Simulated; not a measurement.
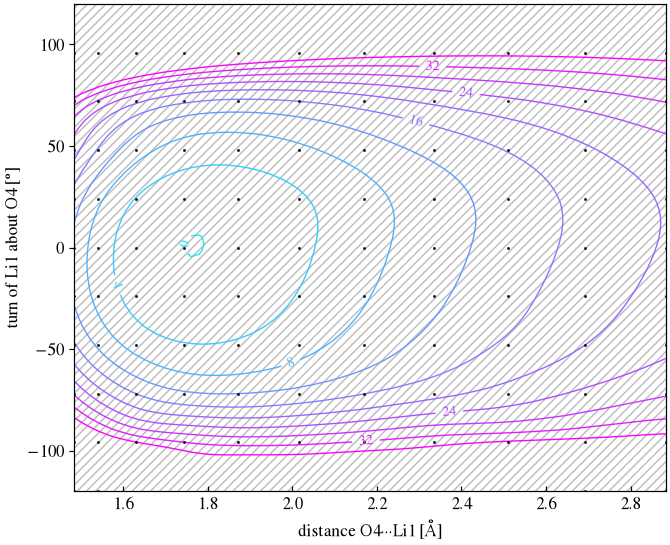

Energy landscape of CH2LiO2, charge +1. 
- The turn is about an axis along (0.79, 0.61, 0.07) in the frame of the relaxed pair, normal to the line between the partners.
- Coordinates scanned: (1) distance O4···Li1; (2) turn of Li1 about O4.
- The scan uses an 11 × 11 grid. At 18 points there is no value (left out of the scan, as a rule where atoms come close).
- Points are written as (first, second).
- Energies are in kcal/mol, from the lowest grid point.
- These are results of an electronic-structure code, RKS PBE0-D4/def2-TZVPD, not measurements.

In the figure: contour lines labelled in kcal/mol (none above 36), dots at the grid points, hatched blanks where no value was computed. Between grid points the surface is interpolated. 

Summarise what can be read from the map.

Answer. The lowest grid point is at (1.744 Å, 0°). No other kind of well shows on this grid. The highest grid point, (1.484 Å, −120°), lies 108.0 kcal/mol above the lowest. Round the minimum the valley is somewhat tilted: raising distance O4···Li1 shifts the best value of turn of Li1 about O4 upwards (coupling k₁₂/√(k₁₁k₂₂) about −0.2).

Each point was launched as `dft run input.yaml --threads 1 --pin off --max-ram 2560MiB --backend cpu --events-out ev --progress --plain --runs-dir out`. Time for the 103 points that were run: 6.9 min on 1 thread of Arm Neoverse V2, on a shared host.
